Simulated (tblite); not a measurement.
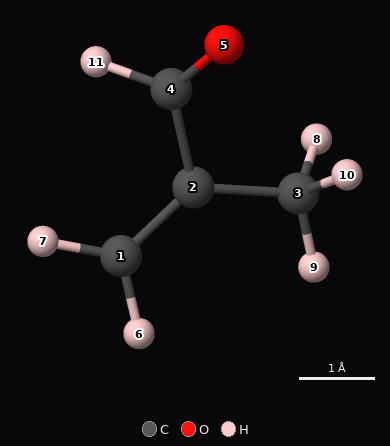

Fig. 1: The structure (ball-and-stick view, seen at a tilt; atoms are numbered from 1 in the order of the input). Bond lengths as drawn: C–C 1.34 to 1.51 Å, C–H 1.08 to 1.12 Å and C–O 1.17 Å.

Frequency calculation of C4H6O (charge +1)

- system: C4H6O, charge +1, multiplicity 2
- method: GFN2-xTB harmonic vibrations, gas phase (tblite 0.8.0)

## What the program printed
```
mode    cm-1     km/mol
  1     113.1     15.20
  2     164.0      7.51
  3     252.7      2.41
  4     350.0     14.73
  5     392.1      2.96
  6     531.6     10.19
  7     630.9     23.10
  8     779.1      8.01
  9     850.1      6.61
 10     889.2      7.42
 11     909.8     40.45
 12     946.0     40.32
 13     966.9     12.95
 14    1091.6     12.03
 15    1183.3     13.17
 16    1289.8    359.68
 17    1324.8     41.31
 18    1361.2      8.49
 19    1379.0     43.18
 20    1542.7     66.81
 21    1855.3    209.10
 22    2657.5     80.64
 23    2931.3     25.08
 24    2966.5     71.17
 25    3008.2     33.72
 26    3046.4     97.18
 27    3089.3     23.45
ZPE 218.332  H(298)-E 236.829  G(298)-E 140.763 kJ/mol  S 322.21 J/(mol K)
```

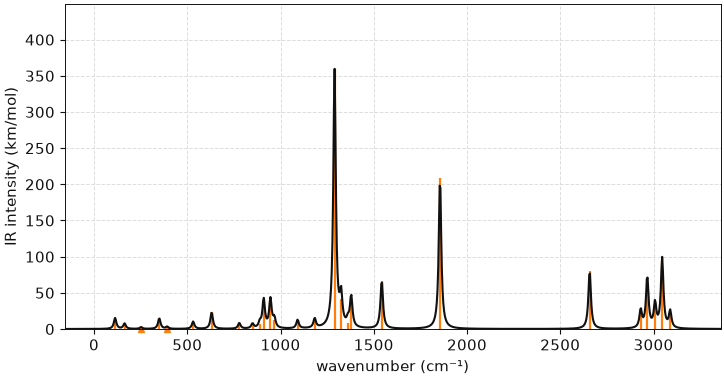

Fig. 2: Harmonic infrared spectrum, unscaled: sticks (degenerate modes added up, dark ones marked on the axis) with a Lorentzian envelope of 16 cm⁻¹ full width, scaled to the tallest stick. 27 modes from 113 to 3089 cm⁻¹, none imaginary. The strongest line is at 1290 cm⁻¹ (360 km/mol).

This output came from the following input.

## Input
```
{"job": {"kind": "ir", "xc": "GFN2-xTB", "basis": "xTB"}, "charge": 1, "multiplicity": 2}
C     -0.053665     1.349995    -0.702133
C      0.023731     0.143508    -0.134731
C     -1.002593    -0.599765     0.614331
C      1.336993    -0.605564    -0.171073
O      1.814192    -1.236706     0.696228
H     -0.856295     2.030653    -0.445906
H      0.689218     1.754545    -1.373231
H     -1.288106    -1.538337     0.125975
H     -1.915129    -0.007354     0.693792
H     -0.595083    -0.889498     1.588720
H      1.792952    -0.501633    -1.183446
```

The first line tells a small driver script what to run in tblite; the rest is the geometry in Å.

Launched with:
```bash
OMP_NUM_THREADS=1 python <driver script> task.json out
```

## Results in brief

```json
{"quantity": "outcome", "value": "converged"}
{"quantity": "total energy", "value": "−411.2506 eV"}
{"quantity": "zero-point energy", "value": "52.1820 kcal/mol"}
{"quantity": "hardware", "value": "1 CPU thread, shared host"}
{"quantity": "peak memory", "value": "0.53 GiB"}
```

The GFN2-xTB harmonic vibrations run behind this (11 atoms in its input) took 0.19 s of wall time on one thread of Intel Xeon Platinum 8488C. The machine was shared with other jobs.
